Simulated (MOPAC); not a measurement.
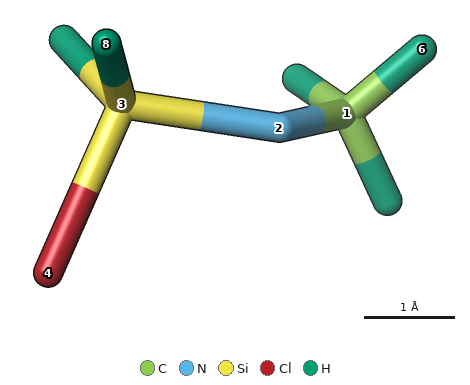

Fig. 1: The structure (stick view, seen at a tilt; atoms are numbered from 1 in the order of the input). Bond lengths as drawn: Cl–Si 2.07 Å, C–H 1.12 Å, C–N 1.42 Å, H–Si 1.41 to 1.42 Å and N–Si 1.79 Å.

## CH5ClNSi: frequency calculation (part 1 of 2)

System: CH5ClNSi, multiplicity 2.
Method: MNDOD, unrestricted (MOPAC 23.2.5).

The geometry was optimised with MNDOD.

Input (calc.mop)
```
charge=0 thermo(200,600,200) uhf force mndod aux(precision=6) threads=1
CH5ClNSi frequencies

C 0.727103 1 1.227412 1 0.132252 1
N 0.052631 1 0.114990 1 0.707308 1
Si -0.665957 1 -1.303693 1 -0.125067 1
Cl 0.631436 1 -2.869503 1 0.234639 1
H 0.787778 1 1.249669 1 -0.984007 1
H 0.212376 1 2.165221 1 0.464149 1
H 1.772859 1 1.261115 1 0.532499 1
H -1.924154 1 -1.576996 1 0.458631 1
H -0.819845 1 -1.163166 1 -1.528154 1
```

Run as:
```bash
mopac calc.mop
```

The program's output
```
MOPAC v23.2.5
MNDOD CALCULATION RESULTS

 *  MNDOD      - The MNDOD Hamiltonian to be used
 *  UHF        - UNRESTRICTED HARTREE-FOCK CALCULATION
 *
 *
 *
 *                 CHARGE ON SYSTEM = 0
 *
 *
 *
 *  FORCE      - FORCE CALCULATION SPECIFIED
 *  THREADS=1  - MULTI-THREADING NOT USED
 *  AUX        - OUTPUT AUXILIARY INFORMATION
 *  THERMO     - THERMODYNAMIC QUANTITIES TO BE CALCULATED
charge=0 thermo(200,600,200) uhf force mndod aux(precision=6) threads=1
 CH5ClNSi frequencies

   ATOM   CHEMICAL          X               Y               Z
  NUMBER   SYMBOL      (ANGSTROMS)     (ANGSTROMS)     (ANGSTROMS)

     1       C          0.72710300  *   1.22741200  *   0.13225200  *
     2       N          0.05263100  *   0.11499000  *   0.70730800  *
     3      Si         -0.66595700  *  -1.30369300  *  -0.12506700  *
     4      Cl          0.63143600  *  -2.86950300  *   0.23463900  *
     5       H          0.78777800  *   1.24966900  *  -0.98400700  *
     6       H          0.21237600  *   2.16522100  *   0.46414900  *
     7       H          1.77285900  *   1.26111500  *   0.53249900  *
     8       H         -1.92415400  *  -1.57699600  *   0.45863100  *
     9       H         -0.81984500  *  -1.16316600  *  -1.52815400  *

          CARTESIAN COORDINATES

    NO.       ATOM           X           Y           Z

     1         C          0.7271      1.2274      0.1323
     2         N          0.0526      0.1150      0.7073
     3        Si         -0.6660     -1.3037     -0.1251
     4        Cl          0.6314     -2.8695      0.2346
     5         H          0.7878      1.2497     -0.9840
     6         H          0.2124      2.1652      0.4641
     7         H          1.7729      1.2611      0.5325
     8         H         -1.9242     -1.5770      0.4586
     9         H         -0.8198     -1.1632     -1.5282

           Empirical Formula: C H5 N Si Cl  =     9 atoms

      MOLECULAR POINT GROUP   :   C1

          UHF CALCULATION, NO. OF ALPHA ELECTRONS =   13
                           NO. OF BETA  ELECTRONS =   12

          HEAT OF FORMATION =      -5.457284 KCALS/MOLE

          CARTESIAN COORDINATE DERIVATIVES

   NUMBER  ATOM         X            Y            Z

     1       C      0.017855     0.001290    -0.010125
     2       N     -0.018063     0.055789     0.017340
     3      Si     -0.027297    -0.038733    -0.002926
     4      Cl      0.012070    -0.002247    -0.002609
     5       H      0.020013    -0.007347    -0.014184
     6       H      0.009169    -0.008399    -0.003319
     7       H     -0.011402    -0.005750     0.013439
     8       H     -0.005586     0.005831    -0.003555
     9       H      0.003241    -0.000433     0.005940

 DIPOLE           X         Y         Z       TOTAL
 POINT-CHG.    -1.497    -0.227    -0.387     1.563
 HYBRID        -0.327     0.444    -0.160     0.574
 SUM           -1.825     0.216    -0.547     1.917

          GRADIENT NORM =   0.08867

          TIME FOR SCF CALCULATION =    0.09

          TIME FOR DERIVATIVES     =    0.00

          MOLECULAR WEIGHT =   94.60

          ROTATIONAL CONSTANTS IN CM(-1)

          A =    0.33464683   B =    0.07438794   C =    0.06510807

           PRINCIPAL MOMENTS OF INERTIA IN UNITS OF 10**(-40)*GRAM-CM**2

          A =       83.6523   B =      376.3243   C =      429.9619

          ORIENTATION OF MOLECULE IN FORCE CALCULATION

    NO.       ATOM         X         Y         Z

     1          C      -2.2428   -1.0244   -0.7062
     2          N      -0.8205   -1.0244   -0.7062
     3         Si       0.2933    0.3832   -0.7062
     4         Cl       1.0481    0.4890    1.2130
     5          H      -2.7403   -0.0241   -0.7521
     6          H      -2.5980   -1.6221   -1.5844
     7          H      -2.6032   -1.5437    0.2186
     8          H       1.3397    0.1278   -1.6218
     9          H      -0.3109    1.6279   -1.0189

    FIRST DERIVATIVES WILL BE USED IN THE CALCULATION OF SECOND DERIVATIVES

          ESTIMATED TIME TO COMPLETE CALCULATION =        4.85 SECONDS

    FOR POINT-GROUP C1   THERE ARE   1 UNIQUE SYMMETRY FUNCTIONS.

 STEP:   1 TIME =     0.02 SECS, INTEGRAL =      0.02 TIME LEFT: 172799.89
 STEP:   2 TIME =     0.02 SECS, INTEGRAL =      0.04 TIME LEFT: 172799.87
 STEP:   3 TIME =     0.07 SECS, INTEGRAL =      0.11 TIME LEFT: 172799.80
 STEP:   4 TIME =     0.04 SECS, INTEGRAL =      0.14 TIME LEFT: 172799.77
 STEP:   5 TIME =     0.02 SECS, INTEGRAL =      0.17 TIME LEFT: 172799.74
 STEP:   6 TIME =     0.12 SECS, INTEGRAL =      0.29 TIME LEFT: 172799.62
 STEP:   7 TIME =     0.07 SECS, INTEGRAL =      0.36 TIME LEFT: 172799.55
 STEP:   8 TIME =     0.03 SECS, INTEGRAL =      0.38 TIME LEFT: 172799.53
 STEP:   9 TIME =     0.10 SECS, INTEGRAL =      0.48 TIME LEFT: 172799.43
 STEP:  10 TIME =     0.07 SECS, INTEGRAL =      0.55 TIME LEFT: 172799.36
 STEP:  11 TIME =     0.02 SECS, INTEGRAL =      0.58 TIME LEFT: 172799.33
 STEP:  12 TIME =     0.03 SECS, INTEGRAL =      0.61 TIME LEFT: 172799.30
 STEP:  13 TIME =     0.02 SECS, INTEGRAL =      0.63 TIME LEFT: 172799.28
 STEP:  14 TIME =     0.02 SECS, INTEGRAL =      0.65 TIME LEFT: 172799.26
 STEP:  15 TIME =     0.02 SECS, INTEGRAL =      0.67 TIME LEFT: 172799.24
 STEP:  16 TIME =     0.02 SECS, INTEGRAL =      0.69 TIME LEFT: 172799.22
 STEP:  17 TIME =     0.02 SECS, INTEGRAL =      0.71 TIME LEFT: 172799.20
 STEP:  18 TIME =     0.02 SECS, INTEGRAL =      0.74 TIME LEFT: 172799.17
 STEP:  19 TIME =     0.02 SECS, INTEGRAL =      0.76 TIME LEFT: 172799.15
 STEP:  20 TIME =     0.02 SECS, INTEGRAL =      0.79 TIME LEFT: 172799.12
 STEP:  21 TIME =     0.02 SECS, INTEGRAL =      0.81 TIME LEFT: 172799.10
 STEP:  22 TIME =     0.02 SECS, INTEGRAL =      0.83 TIME LEFT: 172799.08
 STEP:  23 TIME =     0.02 SECS, INTEGRAL =      0.85 TIME LEFT: 172799.06
 STEP:  24 TIME =     0.02 SECS, INTEGRAL =      0.87 TIME LEFT: 172799.04
 STEP:  25 TIME =     0.02 SECS, INTEGRAL =      0.89 TIME LEFT: 172799.02
 STEP:  26 TIME =     0.02 SECS, INTEGRAL =      0.91 TIME LEFT: 172799.00
 STEP:  27 TIME =     0.02 SECS, INTEGRAL =      0.93 TIME LEFT: 172798.98

(To convert to Hartree/Bohr^2, multiply by (10^(-21) x N x a0^2)/(4.184 x 627.51) =  0.0642)

           FORCE MATRIX IN MILLIDYNES/ANGSTROM

                  C  1       N  2      Si  3      Cl  4       H  5       H  6
 ------------------------------------------------------------------------------
     C    1  15.244698
     N    2   6.148532  10.453339
    Si    3   0.482250   3.589034   9.295773
    Cl    4   0.027366   0.288155   3.062980   3.680172
     H    5   4.966176   0.833146   0.050485   0.007237   5.909884
     H    6   4.878573   0.836798   0.067919   0.005555   0.558684   5.869657
     H    7   4.869010   0.830574   0.067534   0.012365   0.557403   0.567963
     H    8   0.046956   0.309494   3.042224   0.304111   0.002713   0.010293
     H    9   0.048239   0.323408   3.001934   0.310518   0.009300   0.004569

                  H  7       H  8       H  9
 ------------------------------------------
     H    7   5.861720
     H    8   0.006235   3.342748
     H    9   0.003749   0.267064   3.288915

          HEAT OF FORMATION =      -5.457284 KCALS/MOLE

          ZERO POINT ENERGY      39.604 KCAL/MOL

           NORMAL COORDINATE ANALYSIS (Total motion = 1 Angstrom)

   Root No.       1         2         3         4         5         6         7         8

                 1 A       2 A       3 A       4 A       5 A       6 A       7 A       8 A

                  64.5     102.3     228.8     244.0     606.5     652.1     724.6     764.3

           1    0.0272   -0.0077   -0.0009    0.0578    0.0357   -0.0227   -0.0452    0.0472
           2    0.0183    0.0022   -0.0534    0.0716    0.0080   -0.0039   -0.0132    0.0245
           3    0.1056   -0.0097    0.0047    0.0013   -0.0006    0.0015    0.0018    0.0008
           4    0.0273   -0.0075   -0.0071    0.0633    0.0203   -0.0176   -0.0231    0.0148
           5    0.0084   -0.0073    0.0850   -0.0674    0.0503    0.0163   -0.0340    0.0955
           6   -0.0657    0.0122    0.1235    0.0785   -0.0142    0.0085    0.0081    0.0020
           7    0.0329    0.0010    0.0335   -0.0251    0.0319    0.0477    0.0317   -0.0351
           8    0.0033   -0.0134    0.0372    0.0133   -0.0146   -0.0251    0.0261   -0.0519
           9   -0.0320    0.0028   -0.0382   -0.0112    0.1897   -0.0003    0.0039   -0.0074
          10   -0.0518    0.0053   -0.0279   -0.0240   -0.0541   -0.0137    0.0025    0.0043
          11   -0.0142    0.0136   -0.0367   -0.0201   -0.0067    0.0085   -0.0048   -0.0015
          12    0.0037   -0.0009   -0.0135   -0.0197   -0.1527   -0.0067   -0.0076    0.0044
          13    0.0282   -0.0013   -0.0919    0.1559   -0.0068   -0.0448   -0.0233   -0.0573
          14    0.0245    0.0179   -0.1005    0.1211   -0.0130   -0.0165   -0.0032   -0.0293
          15    0.2308    0.2638   -0.0167   -0.0163    0.0073   -0.0036   -0.0049   -0.0039
          16   -0.0829    0.0065    0.1421    0.0488    0.0435    0.0032   -0.0515    0.1280
          17    0.0787    0.2536   -0.0678    0.1198   -0.0117   -0.0135   -0.0016   -0.0247
          18    0.1092   -0.1886   -0.0456   -0.0284    0.0100   -0.0031   -0.0018   -0.0049
          19    0.1351   -0.0286   -0.0345   -0.0523    0.0779   -0.0193   -0.0721    0.1057
          20   -0.0407   -0.2586   -0.1132    0.0983   -0.0057   -0.0141   -0.0013   -0.0256
          21    0.1149   -0.1663   -0.0435   -0.0280    0.0116   -0.0034   -0.0049    0.0003
          22    0.0707   -0.0002    0.0099   -0.0412    0.0479   -0.1024    0.2556    0.1057
          23    0.0040   -0.0310   -0.0754    0.1119   -0.1397    0.2925    0.2182    0.1165
          24    0.0119    0.0059   -0.0328   -0.0558    0.2134   -0.2435    0.2110    0.1078
          25    0.0504    0.0062    0.1317   -0.1365    0.1433   -0.1674   -0.2195   -0.2231
          26    0.0066   -0.0152    0.0684   -0.0313    0.0174   -0.0252   -0.1426   -0.1577
          27   -0.0513   -0.0150   -0.0933    0.0252    0.0457    0.3620   -0.1765   -0.0857

   Root No.       9        10        11        12        13        14        15        16

                 9 A      10 A      11 A      12 A      13 A      14 A      15 A      16 A

                 934.7    1050.0    1071.6    1172.2    1363.9    1401.7    1404.0    1497.8

           1   -0.0014   -0.0042    0.0001    0.0069   -0.0358   -0.0904    0.0068    0.0947
           2   -0.0008    0.0001   -0.0020   -0.0674   -0.0438    0.0133   -0.0023   -0.0063
           3    0.0082   -0.0015   -0.0692    0.0020    0.0014   -0.0054   -0.0420    0.0005
           4    0.0025    0.0020   -0.0002    0.0071    0.0253    0.1417   -0.0095   -0.0316
           5   -0.0055   -0.0011    0.0017    0.0510    0.0036    0.0221   -0.0015   -0.0037
           6    0.0090    0.0005    0.0407   -0.0012   -0.0001   -0.0005   -0.0013    0.0004
           7   -0.0210   -0.0096   -0.0011   -0.0035   -0.0016   -0.0082    0.0005    0.0010
           8   -0.0146   -0.0178   -0.0012   -0.0071   -0.0020   -0.0099    0.0006    0.0008
           9   -0.0191    0.0171   -0.0034    0.0003    0.0001    0.0006   -0.0001   -0.0004
          10    0.0013    0.0013   -0.0002   -0.0001    0.0000   -0.0001    0.0000    0.0001
          11    0.0034    0.0006   -0.0001    0.0000   -0.0000   -0.0002    0.0000    0.0001
          12   -0.0054    0.0019   -0.0004   -0.0001    0.0000   -0.0001    0.0000    0.0001
          13    0.0151    0.0012   -0.0047    0.3589   -0.0958   -0.2366    0.0134   -0.2815
          14    0.0059    0.0018    0.0041    0.1286   -0.0542   -0.0699    0.0231   -0.1697
          15   -0.0158    0.0030    0.1257   -0.0026    0.0068    0.0480    0.4247    0.0047
          16    0.0371   -0.0081   -0.3244   -0.2121    0.1105   -0.1907    0.1609   -0.2266
          17    0.0026   -0.0017   -0.0032    0.0865    0.2825   -0.0541   -0.2037    0.1302
          18   -0.0128    0.0025    0.0909    0.0022   -0.2566    0.0982    0.0535    0.0233
          19   -0.0469    0.0071    0.3327   -0.2031    0.1058   -0.2200   -0.1388   -0.2242
          20   -0.0008   -0.0012    0.0078    0.0860    0.3086   -0.0183    0.2078    0.1254
          21   -0.0133    0.0027    0.0929   -0.0085    0.2325   -0.0853    0.0413   -0.0362
          22    0.2628   -0.0693    0.0288   -0.0003   -0.0007   -0.0073    0.0010    0.0024
          23    0.1690    0.4281    0.0178    0.0091   -0.0051   -0.0327    0.0021    0.0133
          24    0.2574   -0.1942    0.0274    0.0006   -0.0002   -0.0036    0.0007    0.0023
          25    0.2523    0.3122    0.0091   -0.0268   -0.0007   -0.0058    0.0004    0.0074
          26    0.1938    0.0625    0.0119   -0.0179   -0.0016   -0.0069    0.0004    0.0010
          27    0.2845   -0.3446    0.0304   -0.0043    0.0006    0.0014   -0.0003    0.0008

   Root No.      17        18        19        20        21

                17 A      18 A      19 A      20 A      21 A

                2371.2    2391.6    3188.2    3199.0    3272.3

           1    0.0005    0.0011    0.0002    0.0043    0.0230
           2   -0.0000   -0.0003    0.0005   -0.0494    0.0001
           3   -0.0000    0.0000   -0.0550   -0.0004    0.0007
           4   -0.0001   -0.0025    0.0001   -0.0012    0.0043
           5   -0.0015   -0.0005   -0.0000   -0.0014    0.0002
           6    0.0001    0.0007   -0.0018   -0.0000    0.0000
           7    0.0153   -0.0191    0.0000    0.0001    0.0001
           8   -0.0255    0.0018    0.0000   -0.0001    0.0000
           9    0.0027    0.0182   -0.0001    0.0000    0.0000
          10    0.0004    0.0001   -0.0000    0.0000   -0.0000
          11   -0.0003    0.0001   -0.0000    0.0000   -0.0000
          12    0.0006    0.0010    0.0000    0.0000   -0.0000
          13   -0.0008    0.0007    0.0102   -0.2084   -0.1451
          14   -0.0029   -0.0007   -0.0201    0.3999    0.3094
          15    0.0002   -0.0000   -0.0252   -0.0195   -0.0138
          16   -0.0014   -0.0013    0.1502    0.0927   -0.0966
          17    0.0007    0.0004    0.2424    0.1244   -0.1711
          18   -0.0005   -0.0002    0.3286    0.2191   -0.2523
          19   -0.0014   -0.0009   -0.1652    0.0792   -0.0947
          20    0.0007    0.0004   -0.2285    0.0843   -0.1437
          21    0.0005    0.0007    0.3805   -0.1946    0.2578
          22   -0.0845    0.6206    0.0002    0.0004   -0.0002
          23    0.0048   -0.1519    0.0001    0.0004   -0.0001
          24    0.0861   -0.5386    0.0002   -0.0002    0.0001
          25   -0.3575   -0.0669    0.0000   -0.0002    0.0002
          26    0.7370    0.1101   -0.0001    0.0015    0.0005
          27   -0.1872   -0.0134    0.0003   -0.0003   -0.0001

           MASS-WEIGHTED COORDINATE ANALYSIS (NORMAL COORDINATES)

   Root No.       1         2         3         4         5         6         7         8

                 1 A       2 A       3 A       4 A       5 A       6 A       7 A       8 A

                  64.5     102.3     228.8     244.0     606.5     652.1     724.6     764.3

           1    0.1325   -0.0495   -0.0041    0.2858    0.0846   -0.1204   -0.2578    0.2491
           2    0.0891    0.0144   -0.2307    0.3544    0.0190   -0.0206   -0.0754    0.1292
           3    0.5150   -0.0630    0.0204    0.0065   -0.0014    0.0079    0.0105    0.0042
           4    0.1440   -0.0525   -0.0332    0.3382    0.0520   -0.1006   -0.1420    0.0844
           5    0.0444   -0.0508    0.3965   -0.3602    0.1288    0.0932   -0.2093    0.5449
           6   -0.3457    0.0854    0.5765    0.4193   -0.0364    0.0486    0.0496    0.0116
           7    0.2455    0.0096    0.2212   -0.1898    0.1157    0.3862    0.2765   -0.2835
           8    0.0248   -0.1322    0.2456    0.1003   -0.0529   -0.2036    0.2276   -0.4189
           9   -0.2387    0.0276   -0.2525   -0.0846    0.6878   -0.0020    0.0341   -0.0600
          10   -0.4341    0.0588   -0.2069   -0.2039   -0.2203   -0.1249    0.0240    0.0391
          11   -0.1192    0.1516   -0.2726   -0.1705   -0.0273    0.0769   -0.0465   -0.0137
          12    0.0311   -0.0100   -0.1005   -0.1671   -0.6219   -0.0613   -0.0740    0.0402
          13    0.0398   -0.0025   -0.1150    0.2234   -0.0047   -0.0688   -0.0385   -0.0877
          14    0.0347    0.0336   -0.1258    0.1736   -0.0089   -0.0253   -0.0052   -0.0449
          15    0.3259    0.4942   -0.0209   -0.0234    0.0050   -0.0055   -0.0081   -0.0060
          16   -0.1171    0.0122    0.1779    0.0699    0.0299    0.0049   -0.0850    0.1959
          17    0.1112    0.4751   -0.0849    0.1718   -0.0080   -0.0208   -0.0027   -0.0379
          18    0.1543   -0.3534   -0.0571   -0.0408    0.0068   -0.0047   -0.0029   -0.0075
          19    0.1908   -0.0536   -0.0432   -0.0749    0.0535   -0.0295   -0.1189    0.1616
          20   -0.0574   -0.4844   -0.1417    0.1410   -0.0039   -0.0216   -0.0022   -0.0392
          21    0.1622   -0.3115   -0.0544   -0.0402    0.0080   -0.0052   -0.0081    0.0004
          22    0.0999   -0.0004    0.0124   -0.0591    0.0329   -0.1570    0.4218    0.1617
          23    0.0057   -0.0580   -0.0944    0.1604   -0.0959    0.4486    0.3602    0.1783
          24    0.0168    0.0111   -0.0411   -0.0799    0.1466   -0.3734    0.3483    0.1649
          25    0.0711    0.0115    0.1649   -0.1957    0.0984   -0.2568   -0.3624   -0.3414
          26    0.0094   -0.0284    0.0856   -0.0449    0.0120   -0.0387   -0.2353   -0.2412
          27   -0.0724   -0.0280   -0.1168    0.0361    0.0314    0.5550   -0.2914   -0.1311

   Root No.       9        10        11        12        13        14        15        16

                 9 A      10 A      11 A      12 A      13 A      14 A      15 A      16 A

                 934.7    1050.0    1071.6    1172.2    1363.9    1401.7    1404.0    1497.8
```

The MOPAC run behind this (9 atoms in its input) needed 1.3 s of wall time on one thread of Arm Neoverse N1. The host was shared, so the time is rough.
